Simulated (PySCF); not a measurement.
## Run report: C24H54Si24, NMR shielding calculation

System: C24H54Si24.
Method: GIAO KT3/pcSseg-1 NMR shielding, non-relativistic, gas phase (PySCF 2.14.0).

The geometry comes from this level: GFN2-xTB. Figures and captions count atoms from 1; the log counts them from 0 in places.

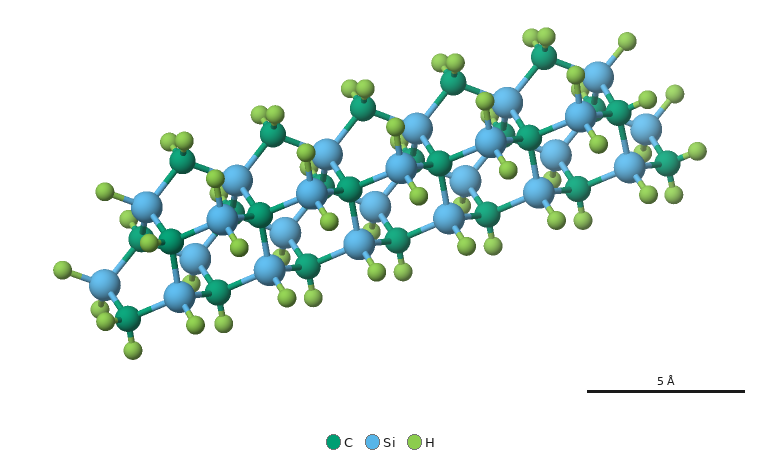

The input geometry (ball-and-stick view, seen at a tilt). Bond lengths as drawn: C–H 1.09 Å, C–Si 1.89 to 1.92 Å and H–Si 1.48 to 1.49 Å.

### Input file
```
{"job": {"kind": "nmr", "xc": "KT3", "basis": "pcSseg-1", "pop": false}, "charge": 0, "multiplicity": 1}
C     -3.103203    -1.881375    -1.671570
C     -6.224014    -1.863979    -1.659575
C     -1.543346    -1.017531     0.917342
Si    -1.549036    -1.012159    -1.004355
C     -4.630635    -1.028024     0.932155
Si    -4.650449    -1.016052    -0.992063
Si    -3.079041    -1.887350     1.602702
C     -7.698259    -1.002585     0.942066
Si    -7.765835    -1.008856    -0.966583
Si    -6.166940    -1.896149     1.619305
C     -1.550938     0.796238    -1.617202
C     -4.653807     0.793710    -1.602887
C     -7.770967     0.790757    -1.589084
C     -3.094485     1.648756     0.908951
Si    -3.099471     1.693409    -0.991696
Si    -1.543758     0.773749     1.560440
C     -6.194327     1.641350     0.932343
Si    -6.204731     1.685911    -0.974276
Si    -4.633451     0.766255     1.573509
C     -9.284299     1.671386     0.915952
Si    -9.316449     1.699253    -0.982303
Si    -7.746164     0.780012     1.599145
C      6.223794    -1.864927    -1.658946
C      3.103516    -1.881923    -1.670981
C     -0.000059    -1.882359    -1.677047
C      7.698955    -1.002339     0.942069
Si     7.765882    -1.009374    -0.966790
C      4.631100    -1.028370     0.932363
Si     4.650518    -1.016565    -0.991658
Si     6.167688    -1.895689     1.619901
C      1.543961    -1.017468     0.917696
Si     1.549252    -1.012469    -1.004406
Si     3.079530    -1.887510     1.603087
Si     0.000223    -1.880785     1.596812
C      7.770548     0.790195    -1.589894
C      4.653558     0.792912    -1.602761
C      1.551019     0.796145    -1.617100
C      9.284213     1.672595     0.914220
Si     9.316115     1.699199    -0.983982
C      6.194485     1.641486     0.931733
Si     6.204452     1.685418    -0.974793
Si     7.746763     0.780614     1.598225
C      3.094754     1.648601     0.909104
Si     3.099630     1.693246    -0.991637
Si     4.633927     0.766097     1.573425
C      0.000250     1.652625     0.902430
Si     0.000084     1.694075    -0.997719
Si     1.544053     0.773760     1.560706
H     -3.106878    -1.866939    -2.758434
H     -3.100858    -2.925898    -1.374371
H     -6.233347    -1.832525    -2.746163
H     -6.228452    -2.913343    -1.380245
H     -3.079129    -1.846051     3.081839
H     -3.079128    -3.326592     1.249747
H     -8.577029    -1.527652     1.313151
H     -8.987992    -1.717492    -1.435295
H     -6.183482    -1.856383     3.096217
H     -6.201159    -3.329276     1.251426
H     -1.552250     0.799804    -2.706019
H     -4.659765     0.798323    -2.691998
H     -7.770914     0.786517    -2.678135
H     -3.095285     2.671037     1.281837
H     -3.107326     3.099590    -1.479774
H     -1.546198     0.803834     3.052241
H     -6.182623     2.666805     1.297895
H     -6.210401     3.090591    -1.463596
H     -4.638852     0.793964     3.063776
H     -9.308912     2.689172     1.296840
H    -10.182785     1.189397     1.292279
H     -9.338298     3.086802    -1.483268
H    -10.536446     1.042360    -1.489977
H     -7.794899     0.807582     3.082115
H      6.233276    -1.834235    -2.745577
H      6.228375    -2.914032    -1.378548
H      3.107361    -1.868185    -2.757764
H      3.100454    -2.926247    -1.373392
H      0.000062    -1.871558    -2.764008
H      0.000063    -2.925823    -1.375589
H      8.577978    -1.526998     1.313299
H      8.988065    -1.718257    -1.435580
H      6.184593    -1.855326     3.096917
H      6.202808    -3.328668     1.252440
H      3.079514    -1.846038     3.081961
H      3.079696    -3.326777     1.250278
H     -0.000045    -1.835548     3.076450
H      0.000175    -3.321604     1.246389
H      7.770113     0.785693    -2.678969
H      4.659419     0.797275    -2.691830
H      1.552315     0.799772    -2.705918
H      9.307454     2.690727     1.294188
H     10.183567     1.192192     1.290456
H      9.337465     3.086244    -1.486493
H     10.536076     1.041725    -1.491432
H      6.182751     2.666921     1.297321
H      6.209626     3.090061    -1.464282
H      7.796176     0.808702     3.081177
H      3.095580     2.670864     1.282126
H      3.108118     3.099344    -1.479773
H      4.639419     0.793908     3.063850
H      0.000080     2.674979     1.274960
H      0.000056     3.100445    -1.484984
H      1.546147     0.803868     3.051811
```

The first line tells a small driver script what to run in PySCF; the rest is the geometry in Å.

Machine: 8 CPU threads, shared host.

Launch command:
```bash
OMP_NUM_THREADS=8 python <driver script> task.json out
```

### Output
```
start: PBE on a coarse grid of 90198 points
cycle   1  E = -7888.9010352441  dE =  6.557e+00  |g| = 2.212e+00  |ddm| = 1.127e+01
cycle   2  E = -7886.2253579751  dE =  2.676e+00  |g| = 3.749e+00  |ddm| = 6.972e+00
cycle   3  E = -7889.9074404750  dE = -3.682e+00  |g| = 8.388e-01  |ddm| = 6.198e+00
cycle   4  E = -7890.1115583041  dE = -2.041e-01  |g| = 1.695e-01  |ddm| = 1.918e+00
cycle   5  E = -7890.1168696618  dE = -5.311e-03  |g| = 9.518e-02  |ddm| = 3.979e-01
cycle   6  E = -7890.1193216145  dE = -2.452e-03  |g| = 2.535e-02  |ddm| = 1.881e-01
cycle   7  E = -7890.1194913165  dE = -1.697e-04  |g| = 8.315e-03  |ddm| = 5.622e-02
final grid: 720257 points
cycle   8  E = -7966.4701552165  dE = -1.882e-01  |g| = 5.978e-01  |ddm| = 2.102e+00
cycle   9  E = -7966.4820937848  dE = -1.194e-02  |g| = 2.977e-01  |ddm| = 7.813e-01
cycle  10  E = -7966.4876198545  dE = -5.526e-03  |g| = 7.283e-02  |ddm| = 3.376e-01
cycle  11  E = -7966.4890499576  dE = -1.430e-03  |g| = 1.905e-02  |ddm| = 1.328e-01
cycle  12  E = -7966.4891520535  dE = -1.021e-04  |g| = 3.434e-03  |ddm| = 3.925e-02
cycle  13  E = -7966.4891584093  dE = -6.356e-06  |g| = 1.259e-03  |ddm| = 8.980e-03
cycle  14  E = -7966.4891519478  dE =  6.462e-06  |g| = 4.951e-04  |ddm| = 2.693e-03
cycle  15  E = -7966.4891561607  dE = -4.213e-06  |g| = 1.281e-04  |ddm| = 1.183e-03
cycle  16  E = -7966.4891568829  dE = -7.222e-07  |g| = 4.281e-05  |ddm| = 3.074e-04
converged SCF energy = -7966.4891568829

GIAO shielding tensors (ppm)
atom      isotropic    diamagn.    paramagn.     s11        s22        s33       span
  0 C      173.180     266.353     -93.173    168.385    170.234    180.922     12.537
  1 C      178.370     259.412     -81.042    173.864    180.041    181.204      7.340
  2 C      187.060     274.770     -87.710    170.793    194.040    196.349     25.557
  3 Si     373.353     887.659    -514.306    367.637    369.945    382.476     14.839
  4 C      188.220     271.643     -83.424    174.566    194.457    195.636     21.070
  5 Si     373.206     884.932    -511.726    364.923    373.689    381.006     16.082
  6 Si     413.159     890.268    -477.109    383.546    396.582    459.349     75.802
  7 C      190.572     265.466     -74.893    180.433    186.897    204.388     23.955
  8 Si     384.899     882.356    -497.457    364.589    387.533    402.574     37.986
  9 Si     412.196     884.266    -472.070    387.492    393.302    455.793     68.301
 10 C      179.650     268.312     -88.662    170.979    182.290    185.682     14.703
 11 C      179.225     265.830     -86.606    171.353    181.304    185.017     13.664
 12 C      189.010     262.825     -73.815    180.243    185.490    201.298     21.054
 13 C      181.223     268.896     -87.673    171.294    185.561    186.815     15.521
 14 Si     390.503     888.787    -498.284    370.273    394.613    406.623     36.351
 15 Si     388.417     889.999    -501.583    363.960    394.427    406.863     42.903
 16 C      183.840     266.405     -82.565    174.716    186.986    189.818     15.102
 17 Si     387.407     886.063    -498.656    365.020    392.586    404.616     39.595
 18 Si     388.102     887.800    -499.698    361.721    395.265    407.318     45.597
 19 C      190.047     253.338     -63.292    180.660    190.586    198.894     18.233
 20 Si     408.164     877.980    -469.815    389.487    390.811    444.195     54.708
 21 Si     387.391     881.178    -493.788    354.225    401.452    406.495     52.270
 22 C      178.369     259.391     -81.022    173.874    180.038    181.195      7.321
 23 C      173.209     266.371     -93.161    168.404    170.265    180.959     12.555
 24 C      172.792     268.220     -95.428    167.807    169.343    181.227     13.420
 25 C      190.551     265.472     -74.921    180.391    186.889    204.374     23.983
 26 Si     384.871     882.351    -497.481    364.567    387.467    402.578     38.011
 27 C      188.241     271.644     -83.403    174.583    194.482    195.658     21.075
 28 Si     373.246     884.923    -511.677    365.011    373.710    381.016     16.006
 29 Si     412.206     884.254    -472.048    387.537    393.298    455.782     68.245
 30 C      187.050     274.777     -87.727    170.774    194.044    196.331     25.557
 31 Si     373.316     887.666    -514.350    367.575    369.896    382.478     14.903
 32 Si     413.180     890.271    -477.091    383.557    396.623    459.359     75.802
 33 Si     414.084     891.715    -477.631    385.416    397.383    459.452     74.036
 34 C      188.995     262.811     -73.816    180.231    185.478    201.277     21.046
 35 C      179.244     265.811     -86.567    171.364    181.327    185.042     13.679
 36 C      179.647     268.304     -88.657    170.984    182.292    185.664     14.681
 37 C      190.053     253.339     -63.285    180.659    190.591    198.911     18.252
 38 Si     408.145     877.988    -469.843    389.471    390.815    444.148     54.677
 39 C      183.834     266.391     -82.557    174.700    186.979    189.825     15.125
 40 Si     387.412     886.060    -498.648    365.058    392.514    404.664     39.606
 41 Si     387.393     881.174    -493.781    354.215    401.440    406.524     52.309
 42 C      181.219     268.892     -87.673    171.291    185.551    186.815     15.524
 43 Si     390.499     888.786    -498.287    370.308    394.556    406.632     36.324
 44 Si     388.081     887.796    -499.715    361.707    395.240    407.297     45.590
 45 C      181.166     269.808     -88.641    171.089    185.568    186.842     15.753
 46 Si     390.665     889.893    -499.229    370.586    394.236    407.173     36.587
 47 Si     388.468     890.004    -501.536    363.992    394.504    406.908     42.917
 48 H       31.796      40.158      -8.362     26.823     31.256     37.310     10.487
 49 H       31.312      39.906      -8.594     27.698     30.072     36.166      8.468
 50 H       31.850      34.018      -2.167     27.535     29.765     38.251     10.716
 51 H       31.364      33.434      -2.070     27.589     28.861     37.641     10.053
 52 H       27.470      36.701      -9.231     22.259     27.782     32.369     10.109
 53 H       27.225      37.023      -9.798     22.640     26.993     32.042      9.401
 54 H       32.088      25.041       7.047     25.996     27.908     42.359     16.363
 55 H       26.411      29.109      -2.698     22.119     23.756     33.358     11.240
 56 H       27.372      30.975      -3.603     22.823     26.236     33.057     10.234
 57 H       27.113      30.998      -3.885     23.031     25.437     32.872      9.841
 58 H       32.285      42.203      -9.919     26.688     32.016     38.150     11.462
 59 H       32.245      39.662      -7.417     26.929     31.635     38.171     11.242
 60 H       32.553      31.521       1.033     26.535     30.698     40.427     13.892
 61 H       32.014      40.959      -8.945     25.925     30.718     39.401     13.476
 62 H       26.643      37.919     -11.276     21.491     26.375     32.063     10.572
 63 H       26.711      39.268     -12.558     21.999     27.342     30.791      8.792
 64 H       32.025      37.272      -5.247     26.104     30.139     39.832     13.729
 65 H       26.572      34.524      -7.952     21.741     25.868     32.106     10.365
 66 H       26.777      36.948     -10.171     22.311     26.898     31.123      8.811
 67 H       31.788      24.729       7.059     27.237     28.188     39.939     12.702
 68 H       31.773      17.963      13.810     26.931     27.786     40.601     13.670
 69 H       27.247      22.430       4.817     23.293     24.752     33.697     10.404
 70 H       27.272      21.857       5.415     23.024     24.575     34.217     11.193
 71 H       26.738      28.911      -2.173     22.263     25.633     32.317     10.054
 72 H       31.849      34.011      -2.162     27.531     29.765     38.252     10.721
 73 H       31.362      33.430      -2.067     27.590     28.861     37.637     10.047
 74 H       31.799      40.161      -8.362     26.823     31.257     37.316     10.493
 75 H       31.315      39.911      -8.597     27.701     30.074     36.168      8.467
 76 H       31.773      41.603      -9.830     26.681     31.508     37.132     10.451
 77 H       31.315      41.441     -10.126     27.607     30.354     35.986      8.379
 78 H       32.085      25.041       7.044     25.995     27.905     42.356     16.361
 79 H       26.409      29.107      -2.698     22.117     23.754     33.356     11.238
 80 H       27.370      30.966      -3.595     22.821     26.234     33.057     10.236
 81 H       27.115      30.995      -3.880     23.032     25.437     32.876      9.843
 82 H       27.473      36.702      -9.229     22.262     27.784     32.373     10.111
 83 H       27.225      37.020      -9.795     22.640     26.992     32.043      9.403
 84 H       27.480      37.971     -10.491     22.123     28.045     32.273     10.149
 85 H       27.237      38.391     -11.154     22.520     27.273     31.918      9.397
 86 H       32.552      31.522       1.030     26.535     30.698     40.425     13.890
 87 H       32.247      39.658      -7.411     26.931     31.638     38.173     11.242
 88 H       32.284      42.201      -9.917     26.688     32.016     38.150     11.462
 89 H       31.790      24.738       7.052     27.239     28.195     39.936     12.697
 90 H       31.772      17.958      13.813     26.927     27.782     40.605     13.678
 91 H       27.246      22.431       4.815     23.292     24.751     33.696     10.404
 92 H       27.270      21.862       5.408     23.023     24.575     34.213     11.190
 93 H       32.025      37.271      -5.246     26.102     30.141     39.832     13.730
 94 H       26.572      34.523      -7.951     21.742     25.869     32.105     10.363
 95 H       26.738      28.909      -2.171     22.263     25.632     32.318     10.055
 96 H       32.014      40.958      -8.943     25.924     30.719     39.400     13.476
 97 H       26.644      37.922     -11.279     21.491     26.376     32.064     10.573
 98 H       26.776      36.943     -10.167     22.311     26.895     31.121      8.810
 99 H       32.024      42.003      -9.980     25.858     30.860     39.353     13.496
100 H       26.641      38.934     -12.293     21.393     26.525     32.006     10.614
101 H       26.718      39.275     -12.557     22.006     27.349     30.800      8.794
```

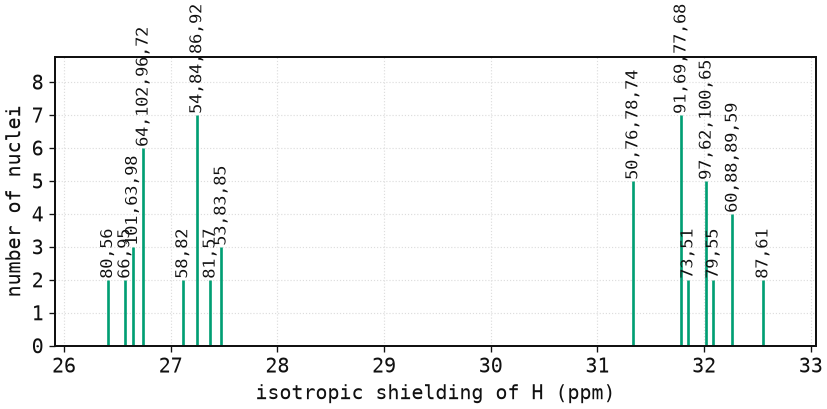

Isotropic shieldings of the hydrogen nuclei in this fixed geometry, labelled by atom number; shielding grows to the right, so chemical shift grows to the left. The least shielded is H80 (26.4 ppm), the most shielded H61 (32.6 ppm).

### Key numbers

| quantity | value |
| --- | --- |
| outcome | converged |
| total energy | −7966.489157 hartree |
| HOMO | −5.59 eV |
| LUMO | −0.94 eV |
| dipole moment | 3.31 D |
| isotropic shielding, C | 172.8 to 190.6 ppm |
| isotropic shielding, Si | 373.2 to 414.1 ppm |
| isotropic shielding, H | 26.4 to 32.6 ppm |
| wall time | 95 s (CPU time 9.1 min) |
| peak memory | 5.7 GiB |

Hardware: 8 threads of Arm Neoverse V2. The machine was shared with other jobs.
